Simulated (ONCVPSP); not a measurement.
# An ONCV potential for silicon, from input to tests

Do these settings give a usable potential? It is generated, then checked for transferability, scattering, ghosts and hardness.

The numbers are computed with ONCVPSP 4.0.1.1 (patched build) (LDA (Perdew-Wang 92), scalar-relativistic, spin-unpolarised reference atom).

## (1) Starting point

The settings as typed:

| Quantity | Value |
| --- | --- |
| element | silicon (Si, Z = 14) |
| type | optimised norm-conserving Vanderbilt (ONCV) |
| frozen core | [He] |
| valence charge | 12 |
| reference configuration | 2s2 2p6 3s2 3p2 |
| partial waves | 2s+3s: rc 1.10 bohr, ncon 3, nbas 6, qcut 12.3 1/bohr, 2 projectors; 2p+3p: rc 1.05 bohr, ncon 3, nbas 7, qcut 12.6 1/bohr, 2 projectors |
| local potential | polynomial inside 0.66 bohr (lpopt 5, dvloc0 0 Ha) |
| core correction | not asked for |

An earlier all-electron run gives the scale for the radii.

All-electron outer shells of the reference configuration (LDA (PZ), scalar-relativistic, ld1.x):

```
shell  level (eV)  outermost node (bohr)  outermost maximum (bohr)
   1s    -1778.47                      –                      0.07
   2s     -138.73                   0.15                      0.45
   2p      -95.60                      –                      0.39
   3s      -10.88                   0.72                      1.77
   3p       -4.17                   0.72                      2.14
```

## (2) The generation run

The input, Si.dat:

```
# ATOM AND REFERENCE CONFIGURATION
# atsym  z   nc   nv     iexc    psfile
  Si 14.00    1    4  -001012      upf
#
#   n    l    f
    1    0    2.00
    2    0    2.00
    2    1    6.00
    3    0    2.00
    3    1    2.00
#
# PSEUDOPOTENTIAL AND OPTIMIZATION
# lmax
    1
#
#   l,   rc,      ep,       ncon, nbas, qcut
    0    1.10    0.00    3    6   12.30
    1    1.05    0.00    3    7   12.60
#
# LOCAL POTENTIAL
# lloc, lpopt,  rc(5),   dvloc0
    4    5    0.66    0.00
#
# VANDERBILT-KLEINMAN-BYLANDER PROJECTORs
# l, nproj, debl
    0    2    0.40
    1    2    1.80
#
# MODEL CORE CHARGE
# icmod, fcfact, rcfact
    0    0.00    0.00
#
# LOG DERIVATIVE ANALYSIS
# epsh1, epsh2, depsh
   -7.00    5.00    0.04
#
# OUTPUT GRID
# rlmax, drl
    6.00    0.01
#
# TEST CONFIGURATIONS
# ncnf
    4
# nvcnf
#   n    l    f
    4
    2    0    2.00
    2    1    6.00
    3    0    2.00
    3    1    1.00
#
    4
    2    0    2.00
    2    1    6.00
    3    0    2.00
    3    1    0.00
#
    4
    2    0    2.00
    2    1    6.00
    3    0    1.00
    3    1    0.00
#
    4
    2    0    2.00
    2    1    6.00
    3    0    1.00
    3    1    2.00
#
```

Command:

```sh
oncvpsp.x < Si.dat > Si.out
```

The output, Si.out (without the consistency checks and plot data):

```text
ONCVPSP  (Optimized Norm-Conservinng Vanderbilt PSeudopotential)
scalar-relativistic version 4.0.1.1, modified

#   n    l    f        energy (Ha)
    1    0    2.00    -6.5357271E+01
    2    0    2.00    -5.0987344E+00
    2    1    6.00    -3.5135690E+00
    3    0    2.00    -3.9979966E-01
    3    1    2.00    -1.5298098E-01

Reference configufation results
  iterations    24
  all-electron total energy (Ha)   -2.88821565D+02

Begin loop to  construct optimized pseudo wave functions
and semi-local pseudopoentials for all angular momenta

Calculating optimized projector #   1

 for l=   0

    Fraction of norm inside rc  0.965047
    Optimizing pswf for qcut=  12.32 a_B^-1,  ecut=  75.85 Ha
    Residual kinetic energy error=  3.43D-08 Ha

    Energy error per electron        Cutoff
         Ha          eV             Ha
         0.01000     0.27211       24.36
         0.00100     0.02721       32.17
         0.00010     0.00272       38.11
         0.00001     0.00027       43.40

Calculating optimized projector #   2

 for l=   0

    Fraction of norm inside rc  0.067543
    Optimizing pswf for qcut=  12.32 a_B^-1,  ecut=  75.85 Ha
    Residual kinetic energy error=  3.86D-08 Ha

    Energy error per electron        Cutoff
         Ha          eV             Ha
         0.01000     0.27211       17.47
         0.00100     0.02721       24.69
         0.00010     0.00272       30.78
         0.00001     0.00027       49.89

Calculating optimized projector #   1

 for l=   1

    Fraction of norm inside rc  0.946982
    Optimizing pswf for qcut=  12.60 a_B^-1,  ecut=  79.39 Ha
    Residual kinetic energy error=  1.71D-05 Ha

    Energy error per electron        Cutoff
         Ha          eV             Ha
         0.01000     0.27211       55.77
         0.00100     0.02721       65.37
         0.00010     0.00272       72.86
         0.00001     0.00027      114.09

Calculating optimized projector #   2

 for l=   1

    Fraction of norm inside rc  0.032686
    Optimizing pswf for qcut=  12.60 a_B^-1,  ecut=  79.39 Ha
    Residual kinetic energy error=  8.45D-06 Ha

    Energy error per electron        Cutoff
         Ha          eV             Ha
         0.01000     0.27211       45.33
         0.00100     0.02721       59.23
         0.00010     0.00272       69.76
         0.00001     0.00027       79.35

Construct Vanderbilt / Kleinmman-Bylander projectors

B matrix Hermiticity error, ll=   0
   1   2    4.9544E-04

  Orthonormal projector coefficients  8.3621E+00  1.1947E+00

B matrix Hermiticity error, ll=   1
   1   2    2.4581E-04

  Orthonormal projector coefficients -8.2644E+00 -3.3121E+00

Pseudoatom total energy  -98.416687

Diagnostic tests using Vanderbilt-Kleinman-Bylander pseudopotentials
  1 or more projectors used as specified by nproj input data

   l    rcore       rmatch      e in        delta e   norm test  slope test

   0   1.1019266   1.1353834  -5.0987344   0.0000107   1.0001872   1.0001632
   0   1.1019266   1.1353834  -0.3997997   0.0000102   1.0000456   1.0000293

   1   1.0504341   1.0823275  -3.5135690  -0.0000485   1.0001341   1.0001314
   1   1.0504341   1.0823275  -0.1529810   0.0000068   1.0000401   1.0000617

 Testing for bound ghosts
   n   l    E NL Schr. Eq   E Basis Diag.   E Cutoff

   1   0       -5.098724       -5.098719    105.72
   2   0       -0.399789       -0.257729    105.72

   2   1       -3.513617       -3.513548    202.65
   3   1       -0.152974        0.149394    202.65

 Testing for highly-localized positive-energy ghosts
       l    <radius>/rc     E Basis Diag.   E Cutoff

Test configuration 0

   n   l     f        eae           eps        diff
   1   0  2.0000  -65.35727083
   2   0  2.0000   -5.09873440   -5.09872372    1.07D-05
   2   1  6.0000   -3.51356899   -3.51361749   -4.85D-05
   3   0  2.0000   -0.39979966   -0.39978941    1.02D-05
   3   1  2.0000   -0.15298098   -0.15297416    6.82D-06

    Total energies and differences
      AE_ref= -2.88821565D+02  AE_tst= -2.88821565D+02  dif=  0.00D+00
      PS_ref= -9.84166867D+01  PS_tst= -9.84166867D+01  dif= -9.52D-13
      PSP excitation error=  9.52D-13

Test configuration 1

   n   l     f        eae           eps        diff
   1   0  2.0000  -65.71359614
   2   0  2.0000   -5.44802722   -5.44767079    3.56D-04
   2   1  6.0000   -3.86347150   -3.86229058    1.18D-03
   3   0  2.0000   -0.70200597   -0.70198840    1.76D-05
   3   1  1.0000   -0.43168027   -0.43162798    5.23D-05

    Total energies and differences
      AE_ref= -2.88821565D+02  AE_tst= -2.88534085D+02  dif=  2.87D-01
      PS_ref= -9.84166867D+01  PS_tst= -9.81292157D+01  dif=  2.87D-01
      PSP excitation error=  8.96D-06

Test configuration 2

   n   l     f        eae           eps        diff
   1   0  2.0000  -66.16404174
   2   0  2.0000   -5.88265798   -5.88185622    8.02D-04
   2   1  6.0000   -4.29934030   -4.29576143    3.58D-03
   3   0  2.0000   -1.05319112   -1.05312415    6.70D-05

    Total energies and differences
      AE_ref= -2.88821565D+02  AE_tst= -2.87942142D+02  dif=  8.79D-01
      PS_ref= -9.84166867D+01  PS_tst= -9.75373660D+01  dif=  8.79D-01
      PSP excitation error=  1.02D-04

Test configuration 3

   n   l     f        eae           eps        diff
   1   0  2.0000  -66.74319790
   2   0  2.0000   -6.43666669   -6.43842539   -1.76D-03
   2   1  6.0000   -4.85429247   -4.85030045    3.99D-03
   3   0  1.0000   -1.45855800   -1.45868956   -1.32D-04

    Total energies and differences
      AE_ref= -2.88821565D+02  AE_tst= -2.86687571D+02  dif=  2.13D+00
      PS_ref= -9.84166867D+01  PS_tst= -9.62827382D+01  dif=  2.13D+00
      PSP excitation error=  4.51D-05

Test configuration 4

   n   l     f        eae           eps        diff
   1   0  2.0000  -65.77151683
   2   0  2.0000   -5.50504185   -5.50688726   -1.85D-03
   2   1  6.0000   -3.91982932   -3.92080612   -9.77D-04
   3   0  1.0000   -0.72905203   -0.72912716   -7.51D-05
   3   1  2.0000   -0.45451866   -0.45453497   -1.63D-05

    Total energies and differences
      AE_ref= -2.88821565D+02  AE_tst= -2.88261639D+02  dif=  5.60D-01
      PS_ref= -9.84166867D+01  PS_tst= -9.78567182D+01  dif=  5.60D-01
      PSP excitation error= -4.24D-05
```

Run time: 3.2 s. Hardware: 1 thread of Neoverse-N1, shared host.

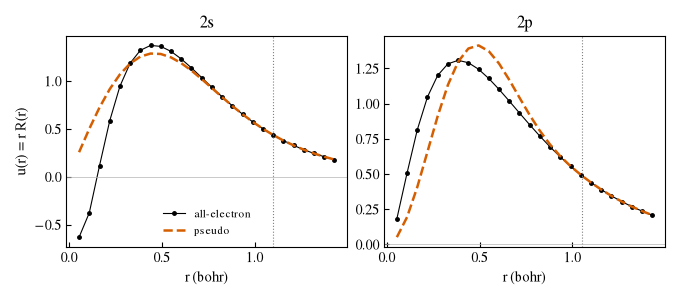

Bound waves of the atom and their pseudo partners (2s, 2p), with the matching radii dotted. The curves join 26 sampled radii.

## (3) The configuration tests of the same run

Excitation and ionisation energies from 2s2 2p6 3s2 3p2, with the error of the potential.

| valence configuration | charge | ΔE all-electron (eV) | error AE − PS (meV) |
| --- | --- | --- | --- |
| 2s2 2p6 3s2 3p1 | +1 | 7.823 | +0.2 |
| 2s2 2p6 3s2 3p0 | +2 | 23.930 | +2.8 |
| 2s2 2p6 3s1 3p0 | +3 | 58.069 | +1.2 |
| 2s2 2p6 3s1 3p2 | +1 | 15.236 | -1.2 |

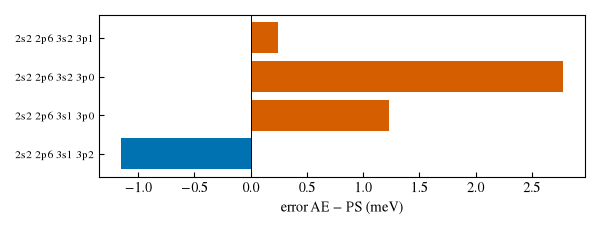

Error of the potential in each test configuration.

## (4) Scattering by logarithmic derivatives

Taken from the files of the generation run. The phase is arctan(r·R′/R) of the radial function R, unwrapped, with energies in Ha. A pole is an energy at which the radial function vanishes at the test radius. The pseudo phase is shifted by a multiple of π to meet the all-electron one at the reference energy. Levels narrower than the energy grid can be missing from the poles. The last column is the largest difference on the grid between −0.5 and +0.5 Ha.

| channel | radius (bohr) | reference (Ha) | poles AE | poles PS | window around the reference with phases within 0.05 rad (Ha) | largest difference near zero (rad) |
| --- | --- | --- | --- | --- | --- | --- |
| s | 1.12 | -0.40 | -4.59 | -4.59 | the whole range | 0.000 |
| p | 1.06 | -0.15 | -2.92 | -2.92 | the whole range | 0.000 |

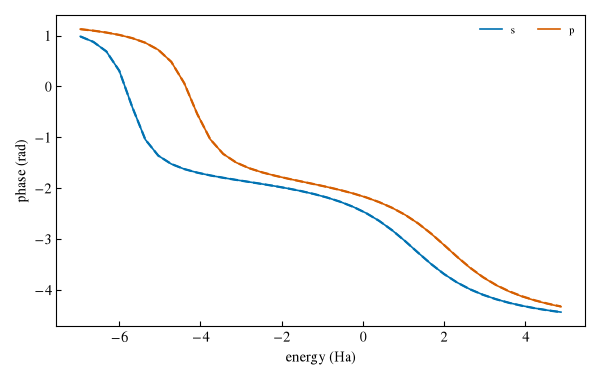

All-electron (solid) and pseudo (dashed) phases against energy.

## (5) Convergence and ghost test

From the same output: the cutoffs (Ha) at which the residual kinetic energy of the hardest occupied pseudo-wave falls to 1 and 0.1 mHa per electron are 65 Ha and 73 Ha.

The program's own ghost test: no bound ghost flagged; no localised positive-energy state flagged.

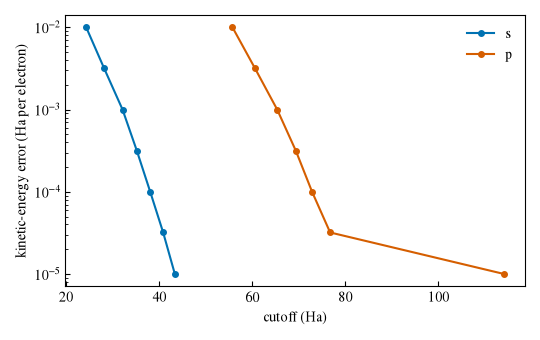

Convergence profile of the first projector's wave in each channel.

## (6) Summary of results

| quantity | value |
| --- | --- |
| cutoffs for 1 and 0.1 mHa per electron, occupied waves | 65 Ha and 73 Ha |
| bound ghosts | none found |
| GHOST(+) flags | none at low energy |
| largest test error (AE − PS) | +2.8 meV, for 2s2 2p6 3s2 3p0 |
| largest phase difference near zero energy, channels read | 0.000 rad |

The worst unpolarised test, 2s2 2p6 3s2 3p0, is off by 2.8 meV on 23.9 eV; by total energies transferability rates as very good. By its cutoff, 65 Ha for the looser tolerance, it is very hard. No bound ghost shows below the valence levels. Near zero energy the phases of the channels with partial waves agree within 0.001 rad. These are tests on the free atom; a crystal test is still owed.
